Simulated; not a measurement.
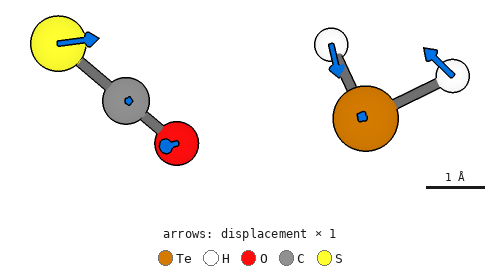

A relaxation of CH₂OSTe. The starting structure is drawn; blue arrows show the displacements, at their true length. The two geometries are superimposed by the best rigid fit.

The picture is a ball-and-stick view, seen face on.

All numbers below come from RKS PBE0-D4/def2-TZVP. Set-up: force threshold 0.005 eV/Å; at most 200 steps.

### Describe the change and its energy.

After 30 accepted moves (35 points after the start) the energy has fallen by 5.33 kJ/mol. The largest force component goes from 1.6 to 0.003 eV/Å. The line search rejected the trial steps at points 10, 12, 18, 24, 30 of the run, counted from 0. The S atom moves most after the best rigid fit: 0.90 Å. Largest moves by element: S 0.90 Å, H 0.82 Å, O 0.62 Å, Te 0.24 Å, C 0.16 Å. Some distances before and after: H–Te 1.680 → 1.655 Å, C–O 1.175 → 1.154 Å, C–S 1.572 → 1.555 Å.

Limits of the set-up: the start holds two separate molecules, 3.2 Å apart at their closest, whose relative position is a soft coordinate.

Cost: the PBE0-D4/def2-TZVP relaxation behind this (6 atoms in its input) took 37 s of wall time on 4 threads of Intel Xeon 6975P-C. The command was `dft run in.yaml --threads 4 --pin off --events-out ev --progress --plain --max-ram 9574MiB`. The host was shared, so the time is rough. The program was a development build.
